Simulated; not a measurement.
## Nudged elastic band, with input and output: C2H6O2Sn (part 2 of 2)

Continued. System: C2H6O2Sn. Method: RKS PBE0-D4/def2-SVP. It belongs to a series of runs on one base structure; here: band between the two ends.

Geometry of the input (Å):
```
O  0.5786  0.4099  1.6447
C  0.9015  -0.4926  0.7012
O  1.9078  -1.2645  1.1193
C  0.3239  -0.6422  -0.5087
Sn -1.2592  0.5630  -1.1883
H  -0.1550  0.9605  1.3325
H  2.1563  -0.9733  2.0060
H  0.7282  -1.4395  -1.1342
H  -1.5687  1.6682  0.1120
H  -0.8556  1.4815  -2.5778
H  -2.6924  -0.3278  -1.4862
```

## Log, continued
```
NEB iter  48: max|band force component| = 6.499e-2 eV/Å  barrier→ = 1.9109 eV  barrier← = 2.7547 eV  CI = image 3  Δτ_max = 0.0117 Å  (168 SCF iters)
the calculation of the forces begins
reference -12085.25875542 eV, -444.1250675792 hartree; 28, 28 occupied and 84, 84 virtual orbitals, 1308 factors
1314 factors; integrals over basis functions are off by at most 8.6e-4 eV
mean field evaluation 2592: about -12071.5364 eV, gradient 7.0e1 eV
mean field -12082.53641125 eV, -444.0250232762 hartree, gradient 2.6e-5 eV, S^2 0.000000; 1 other end points of the search recorded, 0 dependent functions left out
the calculation of the forces begins
reference -12082.53644020 eV, -444.0250243401 hartree; 28, 28 occupied and 84, 84 virtual orbitals, 1314 factors
NEB iter  49: max|band force component| = 4.060e-2 eV/Å  barrier→ = 1.9108 eV  barrier← = 2.7546 eV  CI = image 3  Δτ_max = 0.0000 Å  (374 SCF iters)
```

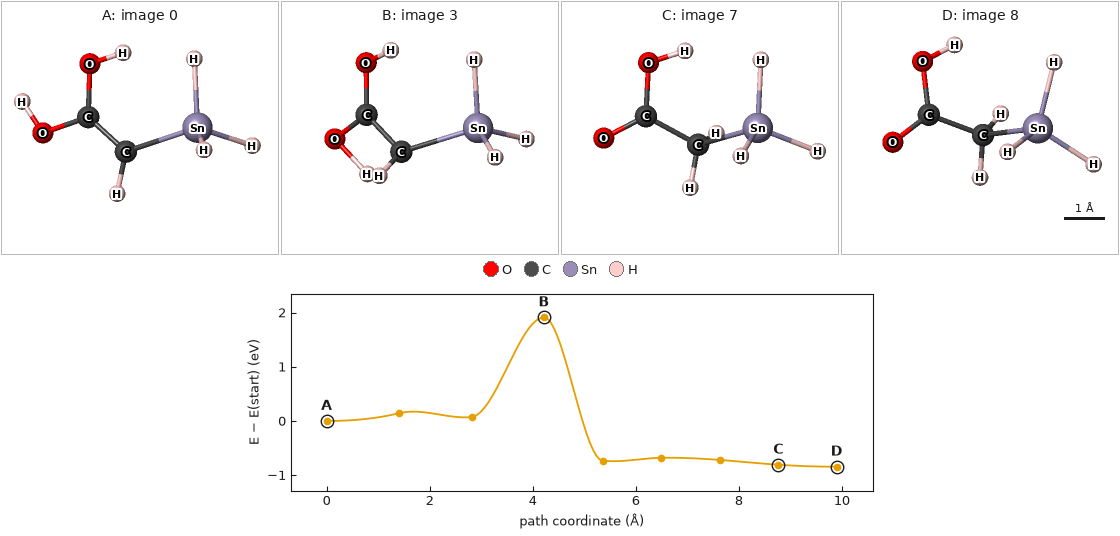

Images of the last band (counted from 0; ball-and-stick, seen at a tilt) above the energy along the path; the line is a cubic interpolation that uses the forces. The highest image is number 3, 1.911 eV above the start and 2.755 eV above the end (the climbing image); the end lies 0.844 eV below the start. The path is 9.90 Å long. The band converged in 49 iterations.

```
Total energy: -12082.73681441 eV, -444.0323879566 hartree
Atom 0 at     0.687697     0.713892     1.823243 Å, force    -0.003671    -0.004910     0.000381 eV/Å
Atom 1 at     0.957476    -0.296543     1.035694 Å, force    -0.005234     0.008278    -0.012993 eV/Å
Atom 2 at     1.627923    -1.271644     1.492878 Å, force     0.005420     0.001521     0.004878 eV/Å
Atom 3 at     0.515158    -0.566984    -0.302524 Å, force    -0.004477     0.006141     0.020691 eV/Å
Atom 4 at    -1.247600     0.333305    -1.070470 Å, force    -0.004150     0.001034    -0.003559 eV/Å
Atom 5 at     0.220349     1.397610     1.319123 Å, force     0.003642    -0.005125    -0.002930 eV/Å
Atom 6 at     1.140194    -1.717725     0.435136 Å, force     0.001469    -0.009484    -0.007365 eV/Å
Atom 7 at     1.361931    -0.554416    -1.003644 Å, force     0.005763     0.001501     0.000597 eV/Å
Atom 8 at    -1.464638     1.796252    -0.156824 Å, force     0.000939     0.000972    -0.001396 eV/Å
Atom 9 at    -1.090540     0.737755    -2.725604 Å, force     0.000447    -0.001749    -0.000007 eV/Å
Atom 10 at    -2.642652    -0.628402    -0.826411 Å, force    -0.000148     0.001818     0.001703 eV/Å
Dipole moment:    -0.100017     0.328487    -0.248579 e Å
this run last wrote the band of iteration 49 to [file]
```

## The last band as extended XYZ (Å, eV, eV/Å)
```
11
Properties=species:S:1:pos:R:3:forces:R:3 image=0 energy=-12084.64758
O     0.5786    0.4099    1.6447    0.0072  -0.0068  -0.0122
C     0.9015   -0.4926    0.7012   -0.0144  -0.0043   0.0018
O     1.9078   -1.2645    1.1193    0.0040   0.0041   0.0005
C     0.3239   -0.6422   -0.5087    0.0057   0.0105   0.0171
Sn   -1.2592    0.5630   -1.1883    0.0089  -0.0080   0.0011
H    -0.1550    0.9605    1.3325    0.0004   0.0063   0.0017
H     2.1563   -0.9733    2.0060   -0.0021  -0.0029  -0.0008
H     0.7282   -1.4395   -1.1342    0.0059  -0.0032  -0.0067
H    -1.5687    1.6682    0.1120   -0.0061  -0.0007  -0.0002
H    -0.8556    1.4815   -2.5778   -0.0067  -0.0057   0.0021
H    -2.6924   -0.3278   -1.4862   -0.0028   0.0107  -0.0043
11
Properties=species:S:1:pos:R:3:forces:R:3 image=1 energy=-12084.50490
O     0.4658    0.2340    1.8122    0.0310  -0.0689  -0.0262
C     0.9390   -0.4170    0.7318    0.0136  -0.0298  -0.0568
O     1.9943   -1.1837    1.0365    0.0296  -0.0355  -0.1108
C     0.4823   -0.3429   -0.5304   -0.0107  -0.0184  -0.0489
Sn   -1.2663    0.6221   -1.1906   -0.0101   0.0193  -0.0097
H    -0.1803    0.8971    1.5354   -0.0079  -0.0767   0.0076
H     1.8859   -1.5471    1.9202    0.0141   0.1448   0.2979
H     1.0243   -0.9777   -1.2337   -0.0366  -0.0130  -0.0582
H    -1.5161    2.0582   -0.2672    0.0031  -0.0042   0.0157
H    -1.1318    0.9912   -2.8542   -0.0127   0.0472   0.0103
H    -2.6321   -0.3912   -0.9393   -0.0133   0.0352  -0.0209
11
Properties=species:S:1:pos:R:3:forces:R:3 image=2 energy=-12084.57487
O     0.5056    0.6019    1.7974   -0.0196  -0.0117  -0.0020
C     0.8917   -0.3140    0.9091    0.0014  -0.0073  -0.0208
O     1.8291   -1.0826    1.4705    0.0227   0.0246  -0.0081
C     0.4288   -0.4673   -0.3538   -0.0124   0.0114  -0.0048
Sn   -1.2587    0.5221   -1.1296   -0.0034   0.0216  -0.0040
H    -0.0519    1.2536    1.3519   -0.0249  -0.0165   0.0015
H     1.9835   -1.8214    0.8719    0.0941  -0.0114   0.0515
H     0.9300   -1.2144   -0.9748   -0.0499  -0.0704   0.0010
H    -1.5014    1.9217   -0.1462   -0.0038   0.0153   0.0010
H    -1.0215    0.9927   -2.7572    0.0010   0.0243  -0.0023
H    -2.6699   -0.4492   -1.0186   -0.0051   0.0203  -0.0130
11
Properties=species:S:1:pos:R:3:forces:R:3 image=3 energy=-12082.73678
O     0.6877    0.7139    1.8232   -0.0037  -0.0049   0.0004
C     0.9575   -0.2965    1.0357   -0.0052   0.0083  -0.0130
O     1.6279   -1.2716    1.4929    0.0054   0.0015   0.0049
C     0.5152   -0.5670   -0.3025   -0.0045   0.0061   0.0207
Sn   -1.2476    0.3333   -1.0705   -0.0042   0.0010  -0.0036
H     0.2203    1.3976    1.3191    0.0036  -0.0051  -0.0029
H     1.1402   -1.7177    0.4351    0.0015  -0.0095  -0.0074
H     1.3619   -0.5544   -1.0036    0.0058   0.0015   0.0006
H    -1.4646    1.7963   -0.1568    0.0009   0.0010  -0.0014
H    -1.0905    0.7378   -2.7256    0.0004  -0.0017   0.0000
H    -2.6427   -0.6284   -0.8264   -0.0001   0.0018   0.0017
11
Properties=species:S:1:pos:R:3:forces:R:3 image=4 energy=-12085.38064
O     0.7740    0.7853    1.7524    0.0081  -0.0041  -0.0379
C     1.0329   -0.4085    1.1909    0.0203  -0.0051   0.0658
O     1.6008   -1.2567    1.8165   -0.0062   0.0185   0.0988
C     0.6177   -0.6242   -0.2468    0.0238  -0.0036   0.0121
Sn   -1.2196    0.2921   -0.9668    0.0132  -0.0195   0.0185
H     0.2671    1.3513    1.1556    0.0058  -0.0001  -0.0442
H     0.6158   -1.7143   -0.3717   -0.1305  -0.0035  -0.1926
H     1.4176   -0.2403   -0.9019    0.0187   0.0789   0.0324
H    -1.3748    1.7758   -0.1001    0.0177  -0.0075   0.0028
H    -1.0719    0.6593   -2.6314    0.0120  -0.0347   0.0153
H    -2.5942   -0.6767   -0.6761    0.0170  -0.0192   0.0288
11
Properties=species:S:1:pos:R:3:forces:R:3 image=5 energy=-12085.32719
O     0.7893    0.7722    1.7211    0.0035   0.0049   0.0280
C     1.1866   -0.3487    1.1042   -0.0061   0.0064  -0.0393
O     2.0638   -1.0171    1.5691   -0.0097  -0.0043   0.0145
C     0.5084   -0.7301   -0.2049    0.0013   0.0000   0.0028
Sn   -1.1850    0.3936   -0.9629   -0.0016  -0.0011   0.0028
H     0.0587    1.1972    1.2499    0.0082  -0.0073  -0.0096
H     0.2165   -1.7866   -0.1109    0.0029  -0.0018  -0.0046
H     1.2923   -0.7137   -0.9784    0.0050   0.0052   0.0045
H    -1.4314    1.7037    0.1353    0.0015   0.0025  -0.0037
H    -0.8369    1.0387   -2.5062   -0.0041  -0.0028   0.0003
H    -2.5970   -0.5661   -0.9958   -0.0009  -0.0016   0.0043
11
Properties=species:S:1:pos:R:3:forces:R:3 image=6 energy=-12085.36658
O     0.9417    0.7414    1.6659    0.0025  -0.0095   0.0046
C     1.3594   -0.2681    0.8846   -0.0004   0.0125  -0.0085
O     2.4565   -0.7248    1.0258    0.0224   0.0242  -0.0302
C     0.3742   -0.8224   -0.1272   -0.0019  -0.0077   0.0044
Sn   -1.1786    0.4590   -0.9389    0.0038   0.0024  -0.0031
H     0.0627    1.0462    1.4026   -0.0101  -0.0126   0.0132
H    -0.1467   -1.6671    0.3539   -0.0167   0.0104   0.0265
H     0.9639   -1.2532   -0.9475   -0.0133  -0.0265   0.0065
H    -1.4214    1.7136    0.2204   -0.0060  -0.0049   0.0034
H    -0.7148    1.1472   -2.4298    0.0160   0.0103   0.0030
H    -2.6317   -0.4288   -1.0892    0.0038   0.0015  -0.0197
11
Properties=species:S:1:pos:R:3:forces:R:3 image=7 energy=-12085.45556
O     1.1058    0.7208    1.6320   -0.0003  -0.0112  -0.0050
C     1.4252   -0.1819    0.6804    0.0066   0.0119  -0.0021
O     2.5735   -0.3980    0.4221    0.0044   0.0181  -0.0344
C     0.2636   -0.8664    0.0117   -0.0039  -0.0034   0.0058
Sn   -1.1664    0.4602   -0.9566    0.0031   0.0007  -0.0024
H     0.1483    0.8206    1.6982    0.0023  -0.0130   0.0232
H    -0.3162   -1.4373    0.7557   -0.0095   0.0129   0.0196
H     0.6602   -1.5701   -0.7308   -0.0147  -0.0157   0.0121
H    -1.5577    1.6815    0.1885   -0.0100  -0.0034  -0.0017
H    -0.4994    1.1588   -2.3627    0.0162   0.0044   0.0041
H    -2.5717   -0.4451   -1.3179    0.0058  -0.0014  -0.0193
11
Properties=species:S:1:pos:R:3:forces:R:3 image=8 energy=-12085.49136
O     1.2986    0.6895    1.6365   -0.0186  -0.0005   0.0095
C     1.4127   -0.1014    0.5470   -0.0033  -0.0186  -0.0184
O     2.4444   -0.1432   -0.0593    0.0006   0.0064   0.0080
C     0.1695   -0.8426    0.1535    0.0029   0.0053   0.0104
Sn   -1.1768    0.4296   -1.0002   -0.0007  -0.0038  -0.0026
H     0.4215    0.5981    2.0270    0.0170   0.0069  -0.0052
H    -0.3941   -1.2204    1.0212    0.0038  -0.0027  -0.0063
H     0.4481   -1.6861   -0.4908   -0.0028   0.0023   0.0020
H    -1.8996    1.5480    0.0800   -0.0005   0.0019   0.0005
H    -0.2795    1.2428   -2.2018    0.0012   0.0031  -0.0004
H    -2.3796   -0.5711   -1.6924    0.0004  -0.0004   0.0025
```

## Summary

```json
{"quantity": "outcome", "value": "converged"}
{"quantity": "highest image above the start", "value": "1.911 eV"}
{"quantity": "highest image above the end", "value": "2.755 eV"}
{"quantity": "hardware", "value": "2 threads of AMD EPYC (Zen 4), 16 GiB of memory available, shared host"}
{"quantity": "wall time", "value": "13 min (CPU time 26 min)"}
{"quantity": "peak memory", "value": "0.29 GiB"}
```

Whether the highest image is a saddle point, and of what order, was not checked.
